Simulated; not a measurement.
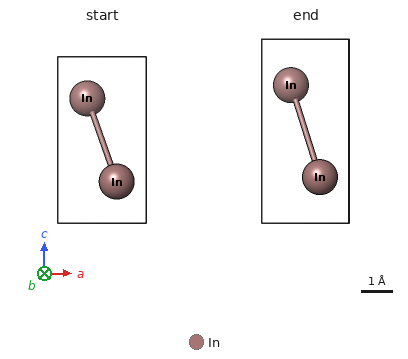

The structure of crystalline In (built on the hcp type) (coarse preliminary run) before (left) and after (right) a relaxation, at one scale.

The picture is a ball-and-stick view of the cell of the calculation, seen along the b axis.

Method: DFT PBE, scalar-relativistic, plane waves, PAW.

Input
```yaml
crystal:
  lattice:
    - [3.3318057898, 0.0, 0.0]
    - [-1.6659028949, 2.8854284544, 0.0]
    - [0.0, 0.0, 5.4419494566]
  atoms:
    - { symbol: In, position: [0.3333333333, 0.6666666667, 0.75] }
    - { symbol: In, position: [0.6666666667, 0.3333333333, 0.25] }
basis:
  ecutwfc: 600
  ecutrho_ratio: 5
kpoints:
  mp_grid: { grid: [8, 8, 4] }
hamiltonian:
  xc: pbe
scf:
  occupations: { method: gaussian, width: 0.05 }
output:
  forces: true
  stress: true
  eigenvalues: true
relax:
  f_tol: 0.03
  max_steps: 60
  cell: { stress_tol: 0.6 }
```

Question: What changed between the two?

Answer: The atoms keep their places relative to the cell (all moves are under 0.005 Å). The volume changes by +8.0 %, with a = b 3.332 → 3.291 Å (−1.2 %), c 5.442 → 6.021 Å (+10.6 %). Near-neighbour distances that change, for instance: In1–In2 3.332 → 3.560 Å, In1–In1 3.332 → 3.291 Å. The space group stays P6_3/mmc (No. 194). The energy falls by 35.2 meV per atom in 5 accepted moves (6 points after the start). All forces vanish by symmetry, so only the cell relaxes. The pressure goes from 2.23 to −0.23 GPa. The SCF was repeated once at an unchanged geometry on a basis and grid sized afresh for the cell, which shifted the energy by less than 0.05 meV per atom at most. The run took about 14 core-seconds on a shared host.
